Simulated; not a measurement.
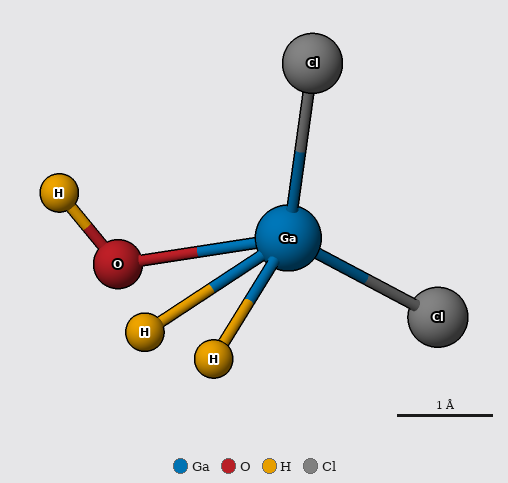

Fig. 1: The input geometry (ball-and-stick view, seen at a tilt). Sticks mark near contacts. Bond lengths as drawn: Cl–Ga 2.15 to 2.16 Å, Ga–H 1.84 to 1.86 Å, Ga–O 1.93 Å and H–O 0.98 Å.

# Run report: GaH$_{3}$Cl$_{2}$O, molecular dynamics (part 1 of 5)

The run: molecular dynamics of GaH$_{3}$Cl$_{2}$O. Method and program: RKS PBE-D4/def2-SVP.

It belongs to a series of runs on one base structure; here: dynamics from the highest image of the converged band.

What the program printed
```
Engine: dft, x86_64-unknown-linux-gnu
Functional definition: PBE
  parameter kappa = 0.804
  parameter beta = 0.06672455060314922
  exchange = pbe_x(kappa = kappa, mu = beta*pi^2/3)
  correlation = pbe_c(beta = beta)
1062 factors; their error is unknown
mean field evaluation 1: about -79478.5124 eV, gradient 6.2e1 eV
mean field evaluation 2: about -79421.2622 eV, gradient 1.7e2 eV
mean field evaluation 4: about -79484.4786 eV, gradient 1.5e1 eV
mean field evaluation 8: about -79484.9019 eV, gradient 1.7e-1 eV
mean field evaluation 16: about -79484.8481 eV, gradient 1.1e-4 eV
mean field -79484.84809379 eV, -2921.0142906816 hartree, gradient 4.7e-5 eV, S^2 0.000000; 0 other end points of the search recorded, 0 dependent functions left out
the calculation of the forces begins
reference -79484.84813015 eV, -2921.0142920178 hartree; 38, 38 occupied and 59, 59 virtual orbitals, 1062 factors
md step     0: t =     0.00 fs  T =   100.0 K  F+E_penalty+E_count = -79485.02385629 eV  E_kin = 0.064630 eV  conserved = -79484.95922629 eV  (27 SCF iters)
these checks for a lower state are left out or cut short: starts, cluster_reference, orbital_swaps, neighbouring_geometries, increment
1062 factors; their error is unknown
mean field -79484.84771302 eV, -2921.0142766885 hartree, gradient 5.4e-6 eV, S^2 0.000000; 0 other end points of the search recorded, 0 dependent functions left out
the calculation of the forces begins
reference -79484.84774938 eV, -2921.0142780248 hartree; 38, 38 occupied and 59, 59 virtual orbitals, 1062 factors
md step     1: t =     0.50 fs  T =    99.3 K  F+E_penalty+E_count = -79485.02337225 eV  E_kin = 0.064148 eV  conserved = -79484.95922466 eV  (31 SCF iters)
[... from here on the SCF iterations and repeated set-up lines of each step are left out, up to the last step ...]
md step     2: t =     1.00 fs  T =    97.1 K  F+E_penalty+E_count = -79485.02198649 eV  E_kin = 0.062774 eV  conserved = -79484.95921275 eV  (31 SCF iters)
md step     3: t =     1.50 fs  T =    93.9 K  F+E_penalty+E_count = -79485.01990717 eV  E_kin = 0.060714 eV  conserved = -79484.95919348 eV  (29 SCF iters)
md step     4: t =     2.00 fs  T =    90.2 K  F+E_penalty+E_count = -79485.01744887 eV  E_kin = 0.058275 eV  conserved = -79484.95917337 eV  (30 SCF iters)
md step     5: t =     2.50 fs  T =    86.3 K  F+E_penalty+E_count = -79485.01493787 eV  E_kin = 0.055780 eV  conserved = -79484.95915745 eV  (31 SCF iters)
md step     6: t =     3.00 fs  T =    82.7 K  F+E_penalty+E_count = -79485.01262888 eV  E_kin = 0.053480 eV  conserved = -79484.95914905 eV  (30 SCF iters)
md step     7: t =     3.50 fs  T =    79.7 K  F+E_penalty+E_count = -79485.01065512 eV  E_kin = 0.051507 eV  conserved = -79484.95914817 eV  (30 SCF iters)
md step     8: t =     4.00 fs  T =    77.2 K  F+E_penalty+E_count = -79485.00902923 eV  E_kin = 0.049877 eV  conserved = -79484.95915184 eV  (30 SCF iters)
md step     9: t =     4.50 fs  T =    75.1 K  F+E_penalty+E_count = -79485.00769030 eV  E_kin = 0.048535 eV  conserved = -79484.95915556 eV  (31 SCF iters)
md step    10: t =     5.00 fs  T =    73.4 K  F+E_penalty+E_count = -79485.00657508 eV  E_kin = 0.047420 eV  conserved = -79484.95915530 eV  (30 SCF iters)
md step    11: t =     5.50 fs  T =    72.0 K  F+E_penalty+E_count = -79485.00568119 eV  E_kin = 0.046531 eV  conserved = -79484.95914970 eV  (30 SCF iters)
md step    12: t =     6.00 fs  T =    71.1 K  F+E_penalty+E_count = -79485.00508997 eV  E_kin = 0.045950 eV  conserved = -79484.95914046 eV  (30 SCF iters)
md step    13: t =     6.50 fs  T =    70.9 K  F+E_penalty+E_count = -79485.00493677 eV  E_kin = 0.045804 eV  conserved = -79484.95913227 eV  (31 SCF iters)
md step    14: t =     7.00 fs  T =    71.5 K  F+E_penalty+E_count = -79485.00534061 eV  E_kin = 0.046211 eV  conserved = -79484.95912969 eV  (31 SCF iters)
md step    15: t =     7.50 fs  T =    73.0 K  F+E_penalty+E_count = -79485.00633453 eV  E_kin = 0.047200 eV  conserved = -79484.95913438 eV  (31 SCF iters)
md step    16: t =     8.00 fs  T =    75.3 K  F+E_penalty+E_count = -79485.00784016 eV  E_kin = 0.048696 eV  conserved = -79484.95914372 eV  (31 SCF iters)
md step    17: t =     8.50 fs  T =    78.2 K  F+E_penalty+E_count = -79485.00970786 eV  E_kin = 0.050557 eV  conserved = -79484.95915135 eV  (28 SCF iters)
md step    18: t =     9.00 fs  T =    81.5 K  F+E_penalty+E_count = -79485.01180990 eV  E_kin = 0.052658 eV  conserved = -79484.95915157 eV  (31 SCF iters)
md step    19: t =     9.50 fs  T =    85.1 K  F+E_penalty+E_count = -79485.01413833 eV  E_kin = 0.054998 eV  conserved = -79484.95913997 eV  (31 SCF iters)
md step    20: t =    10.00 fs  T =    89.4 K  F+E_penalty+E_count = -79485.01687016 eV  E_kin = 0.057754 eV  conserved = -79484.95911641 eV  (31 SCF iters)
md step    21: t =    10.50 fs  T =    94.8 K  F+E_penalty+E_count = -79485.02037029 eV  E_kin = 0.061286 eV  conserved = -79484.95908381 eV  (31 SCF iters)
md step    22: t =    11.00 fs  T =   102.3 K  F+E_penalty+E_count = -79485.02514322 eV  E_kin = 0.066095 eV  conserved = -79484.95904824 eV  (31 SCF iters)
md step    23: t =    11.50 fs  T =   112.5 K  F+E_penalty+E_count = -79485.03175233 eV  E_kin = 0.072738 eV  conserved = -79484.95901416 eV  (30 SCF iters)
md step    24: t =    12.00 fs  T =   126.5 K  F+E_penalty+E_count = -79485.04074761 eV  E_kin = 0.081763 eV  conserved = -79484.95898493 eV  (30 SCF iters)
md step    25: t =    12.50 fs  T =   144.9 K  F+E_penalty+E_count = -79485.05261683 eV  E_kin = 0.093655 eV  conserved = -79484.95896231 eV  (30 SCF iters)
md step    26: t =    13.00 fs  T =   168.4 K  F+E_penalty+E_count = -79485.06776550 eV  E_kin = 0.108818 eV  conserved = -79484.95894776 eV  (30 SCF iters)
md step    27: t =    13.50 fs  T =   197.4 K  F+E_penalty+E_count = -79485.08650523 eV  E_kin = 0.127560 eV  conserved = -79484.95894508 eV  (30 SCF iters)
md step    28: t =    14.00 fs  T =   232.2 K  F+E_penalty+E_count = -79485.10901103 eV  E_kin = 0.150047 eV  conserved = -79484.95896386 eV  (30 SCF iters)
md step    29: t =    14.50 fs  T =   272.6 K  F+E_penalty+E_count = -79485.13519855 eV  E_kin = 0.176177 eV  conserved = -79484.95902156 eV  (30 SCF iters)
md step    30: t =    15.00 fs  T =   317.7 K  F+E_penalty+E_count = -79485.16449167 eV  E_kin = 0.205350 eV  conserved = -79484.95914172 eV  (30 SCF iters)
md step    31: t =    15.50 fs  T =   365.4 K  F+E_penalty+E_count = -79485.19551410 eV  E_kin = 0.236171 eV  conserved = -79484.95934357 eV  (29 SCF iters, 3 dispersion substeps)
md step    32: t =    16.00 fs  T =   412.0 K  F+E_penalty+E_count = -79485.22586543 eV  E_kin = 0.266247 eV  conserved = -79484.95961840 eV  (29 SCF iters, 3 dispersion substeps)
md step    33: t =    16.50 fs  T =   452.5 K  F+E_penalty+E_count = -79485.25232468 eV  E_kin = 0.292428 eV  conserved = -79484.95989670 eV  (30 SCF iters, 3 dispersion substeps)
md step    34: t =    17.00 fs  T =   482.6 K  F+E_penalty+E_count = -79485.27192018 eV  E_kin = 0.311887 eV  conserved = -79484.96003325 eV  (30 SCF iters, 3 dispersion substeps)
md step    35: t =    17.50 fs  T =   501.5 K  F+E_penalty+E_count = -79485.28400145 eV  E_kin = 0.324139 eV  conserved = -79484.95986245 eV  (28 SCF iters, 3 dispersion substeps)
md step    36: t =    18.00 fs  T =   515.3 K  F+E_penalty+E_count = -79485.29240213 eV  E_kin = 0.333044 eV  conserved = -79484.95935796 eV  (28 SCF iters, 3 dispersion substeps)
md step    37: t =    18.50 fs  T =   536.3 K  F+E_penalty+E_count = -79485.30540619 eV  E_kin = 0.346612 eV  conserved = -79484.95879386 eV  (28 SCF iters, 3 dispersion substeps)
md step    38: t =    19.00 fs  T =   576.9 K  F+E_penalty+E_count = -79485.33151172 eV  E_kin = 0.372869 eV  conserved = -79484.95864229 eV  (27 SCF iters, 3 dispersion substeps)
md step    39: t =    19.50 fs  T =   639.9 K  F+E_penalty+E_count = -79485.37274892 eV  E_kin = 0.413599 eV  conserved = -79484.95914978 eV  (27 SCF iters, 3 dispersion substeps)
md step    40: t =    20.00 fs  T =   713.9 K  F+E_penalty+E_count = -79485.42141914 eV  E_kin = 0.461372 eV  conserved = -79484.96004720 eV  (28 SCF iters, 3 dispersion substeps)
md step    41: t =    20.50 fs  T =   778.7 K  F+E_penalty+E_count = -79485.46407552 eV  E_kin = 0.503288 eV  conserved = -79484.96078788 eV  (27 SCF iters, 3 dispersion substeps)
md step    42: t =    21.00 fs  T =   817.6 K  F+E_penalty+E_count = -79485.48945079 eV  E_kin = 0.528436 eV  conserved = -79484.96101436 eV  (27 SCF iters, 3 dispersion substeps)
md step    43: t =    21.50 fs  T =   825.0 K  F+E_penalty+E_count = -79485.49389913 eV  E_kin = 0.533176 eV  conserved = -79484.96072327 eV  (27 SCF iters, 3 dispersion substeps)
md step    44: t =    22.00 fs  T =   807.0 K  F+E_penalty+E_count = -79485.48170750 eV  E_kin = 0.521580 eV  conserved = -79484.96012754 eV  (28 SCF iters, 3 dispersion substeps)
md step    45: t =    22.50 fs  T =   777.6 K  F+E_penalty+E_count = -79485.46204869 eV  E_kin = 0.502583 eV  conserved = -79484.95946570 eV  (26 SCF iters, 3 dispersion substeps)
md step    46: t =    23.00 fs  T =   752.6 K  F+E_penalty+E_count = -79485.44532399 eV  E_kin = 0.486413 eV  conserved = -79484.95891128 eV  (27 SCF iters, 3 dispersion substeps)
md step    47: t =    23.50 fs  T =   745.5 K  F+E_penalty+E_count = -79485.44035730 eV  E_kin = 0.481790 eV  conserved = -79484.95856772 eV  (27 SCF iters, 3 dispersion substeps)
md step    48: t =    24.00 fs  T =   764.6 K  F+E_penalty+E_count = -79485.45264629 eV  E_kin = 0.494154 eV  conserved = -79484.95849217 eV  (26 SCF iters, 3 dispersion substeps)
md step    49: t =    24.50 fs  T =   811.8 K  F+E_penalty+E_count = -79485.48337879 eV  E_kin = 0.524664 eV  conserved = -79484.95871468 eV  (26 SCF iters, 3 dispersion substeps)
md step    50: t =    25.00 fs  T =   881.5 K  F+E_penalty+E_count = -79485.52896089 eV  E_kin = 0.569725 eV  conserved = -79484.95923568 eV  (24 SCF iters, 3 dispersion substeps)
md step    51: t =    25.50 fs  T =   961.0 K  F+E_penalty+E_count = -79485.58110832 eV  E_kin = 0.621112 eV  conserved = -79484.95999597 eV  (25 SCF iters, 3 dispersion substeps)
md step    52: t =    26.00 fs  T =  1032.3 K  F+E_penalty+E_count = -79485.62796597 eV  E_kin = 0.667145 eV  conserved = -79484.96082051 eV  (24 SCF iters, 3 dispersion substeps)
md step    53: t =    26.50 fs  T =  1076.4 K  F+E_penalty+E_count = -79485.65705703 eV  E_kin = 0.695683 eV  conserved = -79484.96137359 eV  (24 SCF iters, 3 dispersion substeps)
md step    54: t =    27.00 fs  T =  1082.0 K  F+E_penalty+E_count = -79485.66054731 eV  E_kin = 0.699314 eV  conserved = -79484.96123293 eV  (24 SCF iters, 3 dispersion substeps)
md step    55: t =    27.50 fs  T =  1053.9 K  F+E_penalty+E_count = -79485.64136091 eV  E_kin = 0.681139 eV  conserved = -79484.96022175 eV  (25 SCF iters, 3 dispersion substeps)
md step    56: t =    28.00 fs  T =  1015.5 K  F+E_penalty+E_count = -79485.61514987 eV  E_kin = 0.656310 eV  conserved = -79484.95883951 eV  (24 SCF iters, 3 dispersion substeps)
md step    57: t =    28.50 fs  T =   996.9 K  F+E_penalty+E_count = -79485.60242477 eV  E_kin = 0.644290 eV  conserved = -79484.95813470 eV  (25 SCF iters, 3 dispersion substeps)
md step    58: t =    29.00 fs  T =  1013.1 K  F+E_penalty+E_count = -79485.61347184 eV  E_kin = 0.654764 eV  conserved = -79484.95870795 eV  (26 SCF iters, 3 dispersion substeps)
md step    59: t =    29.50 fs  T =  1052.0 K  F+E_penalty+E_count = -79485.63992579 eV  E_kin = 0.679908 eV  conserved = -79484.96001783 eV  (25 SCF iters, 3 dispersion substeps)
md step    60: t =    30.00 fs  T =  1085.1 K  F+E_penalty+E_count = -79485.66234377 eV  E_kin = 0.701328 eV  conserved = -79484.96101537 eV  (24 SCF iters, 3 dispersion substeps)
md step    61: t =    30.50 fs  T =  1089.5 K  F+E_penalty+E_count = -79485.66527749 eV  E_kin = 0.704113 eV  conserved = -79484.96116452 eV  (24 SCF iters, 3 dispersion substeps)
md step    62: t =    31.00 fs  T =  1060.0 K  F+E_penalty+E_count = -79485.64567724 eV  E_kin = 0.685060 eV  conserved = -79484.96061693 eV  (24 SCF iters, 3 dispersion substeps)
md step    63: t =    31.50 fs  T =  1008.1 K  F+E_penalty+E_count = -79485.61131433 eV  E_kin = 0.651522 eV  conserved = -79484.95979209 eV  (25 SCF iters, 3 dispersion substeps)
md step    64: t =    32.00 fs  T =   952.6 K  F+E_penalty+E_count = -79485.57471694 eV  E_kin = 0.615684 eV  conserved = -79484.95903301 eV  (25 SCF iters, 3 dispersion substeps)
md step    65: t =    32.50 fs  T =   911.7 K  F+E_penalty+E_count = -79485.54777896 eV  E_kin = 0.589256 eV  conserved = -79484.95852310 eV  (25 SCF iters, 3 dispersion substeps)
md step    66: t =    33.00 fs  T =   897.9 K  F+E_penalty+E_count = -79485.53863969 eV  E_kin = 0.580307 eV  conserved = -79484.95833303 eV  (25 SCF iters, 3 dispersion substeps)
md step    67: t =    33.50 fs  T =   915.8 K  F+E_penalty+E_count = -79485.55035082 eV  E_kin = 0.591869 eV  conserved = -79484.95848203 eV  (25 SCF iters, 3 dispersion substeps)
md step    68: t =    34.00 fs  T =   961.7 K  F+E_penalty+E_count = -79485.58049575 eV  E_kin = 0.621533 eV  conserved = -79484.95896316 eV  (25 SCF iters, 3 dispersion substeps)
md step    69: t =    34.50 fs  T =  1023.8 K  F+E_penalty+E_count = -79485.62137985 eV  E_kin = 0.661654 eV  conserved = -79484.95972579 eV  (24 SCF iters, 3 dispersion substeps)
md step    70: t =    35.00 fs  T =  1083.8 K  F+E_penalty+E_count = -79485.66106412 eV  E_kin = 0.700450 eV  conserved = -79484.96061455 eV  (25 SCF iters, 3 dispersion substeps)
md step    71: t =    35.50 fs  T =  1121.5 K  F+E_penalty+E_count = -79485.68611584 eV  E_kin = 0.724815 eV  conserved = -79484.96130043 eV  (24 SCF iters, 3 dispersion substeps)
md step    72: t =    36.00 fs  T =  1122.7 K  F+E_penalty+E_count = -79485.68691148 eV  E_kin = 0.725594 eV  conserved = -79484.96131730 eV  (25 SCF iters, 3 dispersion substeps)
md step    73: t =    36.50 fs  T =  1089.5 K  F+E_penalty+E_count = -79485.66451968 eV  E_kin = 0.704136 eV  conserved = -79484.96038342 eV  (24 SCF iters, 3 dispersion substeps)
md step    74: t =    37.00 fs  T =  1044.8 K  F+E_penalty+E_count = -79485.63415250 eV  E_kin = 0.675235 eV  conserved = -79484.95891736 eV  (25 SCF iters, 3 dispersion substeps)
md step    75: t =    37.50 fs  T =  1021.3 K  F+E_penalty+E_count = -79485.61814861 eV  E_kin = 0.660095 eV  conserved = -79484.95805323 eV  (26 SCF iters, 3 dispersion substeps)
md step    76: t =    38.00 fs  T =  1037.9 K  F+E_penalty+E_count = -79485.62939329 eV  E_kin = 0.670810 eV  conserved = -79484.95858336 eV  (27 SCF iters, 3 dispersion substeps)
md step    77: t =    38.50 fs  T =  1083.3 K  F+E_penalty+E_count = -79485.66012146 eV  E_kin = 0.700108 eV  conserved = -79484.96001325 eV  (28 SCF iters, 3 dispersion substeps)
md step    78: t =    39.00 fs  T =  1125.9 K  F+E_penalty+E_count = -79485.68884646 eV  E_kin = 0.727692 eV  conserved = -79484.96115471 eV  (24 SCF iters, 3 dispersion substeps)
md step    79: t =    39.50 fs  T =  1139.0 K  F+E_penalty+E_count = -79485.69750089 eV  E_kin = 0.736156 eV  conserved = -79484.96134523 eV  (27 SCF iters, 3 dispersion substeps)
md step    80: t =    40.00 fs  T =  1115.8 K  F+E_penalty+E_count = -79485.68185268 eV  E_kin = 0.721117 eV  conserved = -79484.96073547 eV  (25 SCF iters, 3 dispersion substeps)
md step    81: t =    40.50 fs  T =  1068.1 K  F+E_penalty+E_count = -79485.65014107 eV  E_kin = 0.690329 eV  conserved = -79484.95981200 eV  (25 SCF iters, 3 dispersion substeps)
md step    82: t =    41.00 fs  T =  1016.7 K  F+E_penalty+E_count = -79485.61608241 eV  E_kin = 0.657103 eV  conserved = -79484.95897896 eV  (26 SCF iters, 3 dispersion substeps)
md step    83: t =    41.50 fs  T =   981.1 K  F+E_penalty+E_count = -79485.59253472 eV  E_kin = 0.634089 eV  conserved = -79484.95844609 eV  (26 SCF iters, 3 dispersion substeps)
md step    84: t =    42.00 fs  T =   974.2 K  F+E_penalty+E_count = -79485.58791796 eV  E_kin = 0.629636 eV  conserved = -79484.95828189 eV  (25 SCF iters, 3 dispersion substeps)
md step    85: t =    42.50 fs  T =  1000.1 K  F+E_penalty+E_count = -79485.60487195 eV  E_kin = 0.646385 eV  conserved = -79484.95848702 eV  (26 SCF iters, 3 dispersion substeps)
md step    86: t =    43.00 fs  T =  1053.8 K  F+E_penalty+E_count = -79485.64012942 eV  E_kin = 0.681097 eV  conserved = -79484.95903239 eV  (25 SCF iters, 3 dispersion substeps)
md step    87: t =    43.50 fs  T =  1122.1 K  F+E_penalty+E_count = -79485.68504407 eV  E_kin = 0.725197 eV  conserved = -79484.95984714 eV  (26 SCF iters, 3 dispersion substeps)
md step    88: t =    44.00 fs  T =  1185.5 K  F+E_penalty+E_count = -79485.72694750 eV  E_kin = 0.766188 eV  conserved = -79484.96075931 eV  (25 SCF iters, 3 dispersion substeps)
md step    89: t =    44.50 fs  T =  1223.5 K  F+E_penalty+E_count = -79485.75216161 eV  E_kin = 0.790731 eV  conserved = -79484.96143085 eV  (26 SCF iters, 3 dispersion substeps)
md step    90: t =    45.00 fs  T =  1222.4 K  F+E_penalty+E_count = -79485.75144282 eV  E_kin = 0.790043 eV  conserved = -79484.96139941 eV  (26 SCF iters, 3 dispersion substeps)
md step    91: t =    45.50 fs  T =  1185.8 K  F+E_penalty+E_count = -79485.72677221 eV  E_kin = 0.766363 eV  conserved = -79484.96040967 eV  (26 SCF iters, 3 dispersion substeps)
md step    92: t =    46.00 fs  T =  1137.9 K  F+E_penalty+E_count = -79485.69435878 eV  E_kin = 0.735438 eV  conserved = -79484.95892127 eV  (26 SCF iters, 3 dispersion substeps)
md step    93: t =    46.50 fs  T =  1112.3 K  F+E_penalty+E_count = -79485.67698323 eV  E_kin = 0.718906 eV  conserved = -79484.95807734 eV  (25 SCF iters, 3 dispersion substeps)
md step    94: t =    47.00 fs  T =  1127.3 K  F+E_penalty+E_count = -79485.68721854 eV  E_kin = 0.728585 eV  conserved = -79484.95863334 eV  (26 SCF iters, 3 dispersion substeps)
md step    95: t =    47.50 fs  T =  1170.9 K  F+E_penalty+E_count = -79485.71679463 eV  E_kin = 0.756750 eV  conserved = -79484.96004487 eV  (26 SCF iters, 3 dispersion substeps)
md step    96: t =    48.00 fs  T =  1211.7 K  F+E_penalty+E_count = -79485.74425775 eV  E_kin = 0.783126 eV  conserved = -79484.96113172 eV  (26 SCF iters, 3 dispersion substeps)
md step    97: t =    48.50 fs  T =  1223.6 K  F+E_penalty+E_count = -79485.75211899 eV  E_kin = 0.790844 eV  conserved = -79484.96127497 eV  (25 SCF iters, 3 dispersion substeps)
md step    98: t =    49.00 fs  T =  1200.7 K  F+E_penalty+E_count = -79485.73668935 eV  E_kin = 0.776028 eV  conserved = -79484.96066156 eV  (25 SCF iters, 3 dispersion substeps)
md step    99: t =    49.50 fs  T =  1154.9 K  F+E_penalty+E_count = -79485.70617474 eV  E_kin = 0.746391 eV  conserved = -79484.95978326 eV  (25 SCF iters, 3 dispersion substeps)
md step   100: t =    50.00 fs  T =  1105.6 K  F+E_penalty+E_count = -79485.67356352 eV  E_kin = 0.714540 eV  conserved = -79484.95902336 eV  (26 SCF iters, 3 dispersion substeps)
md step   101: t =    50.50 fs  T =  1070.7 K  F+E_penalty+E_count = -79485.65057860 eV  E_kin = 0.692020 eV  conserved = -79484.95855822 eV  (28 SCF iters, 3 dispersion substeps)
md step   102: t =    51.00 fs  T =  1061.7 K  F+E_penalty+E_count = -79485.64458155 eV  E_kin = 0.686152 eV  conserved = -79484.95842974 eV  (26 SCF iters, 3 dispersion substeps)
md step   103: t =    51.50 fs  T =  1081.5 K  F+E_penalty+E_count = -79485.65763429 eV  E_kin = 0.699003 eV  conserved = -79484.95863104 eV  (25 SCF iters, 3 dispersion substeps)
md step   104: t =    52.00 fs  T =  1125.4 K  F+E_penalty+E_count = -79485.68650907 eV  E_kin = 0.727366 eV  conserved = -79484.95914284 eV  (26 SCF iters, 3 dispersion substeps)
md step   105: t =    52.50 fs  T =  1180.9 K  F+E_penalty+E_count = -79485.72309796 eV  E_kin = 0.763190 eV  conserved = -79484.95990820 eV  (25 SCF iters, 3 dispersion substeps)
md step   106: t =    53.00 fs  T =  1229.8 K  F+E_penalty+E_count = -79485.75559217 eV  E_kin = 0.794837 eV  conserved = -79484.96075489 eV  (26 SCF iters, 3 dispersion substeps)
md step   107: t =    53.50 fs  T =  1253.6 K  F+E_penalty+E_count = -79485.77149953 eV  E_kin = 0.810171 eV  conserved = -79484.96132886 eV  (25 SCF iters, 3 dispersion substeps)
md step   108: t =    54.00 fs  T =  1241.1 K  F+E_penalty+E_count = -79485.76326264 eV  E_kin = 0.802091 eV  conserved = -79484.96117162 eV  (26 SCF iters, 3 dispersion substeps)
md step   109: t =    54.50 fs  T =  1198.7 K  F+E_penalty+E_count = -79485.73484234 eV  E_kin = 0.774726 eV  conserved = -79484.96011623 eV  (26 SCF iters, 3 dispersion substeps)
md step   110: t =    55.00 fs  T =  1152.1 K  F+E_penalty+E_count = -79485.70334269 eV  E_kin = 0.744581 eV  conserved = -79484.95876191 eV  (27 SCF iters, 3 dispersion substeps)
md step   111: t =    55.50 fs  T =  1131.3 K  F+E_penalty+E_count = -79485.68942093 eV  E_kin = 0.731173 eV  conserved = -79484.95824780 eV  (27 SCF iters, 3 dispersion substeps)
```

The PBE-D4/def2-SVP dynamics run behind this (7 atoms in its input) took 3 min of wall time on 2 threads of Intel Xeon 6975P-C (Granite Rapids), with a peak memory of 0.16 GiB. The command was `dft run input.yaml --threads 2 --pin off --max-ram 3072MiB --backend cpu --events-out ev --progress --plain --runs-dir out`. The host was shared with other jobs. The program was a development build.
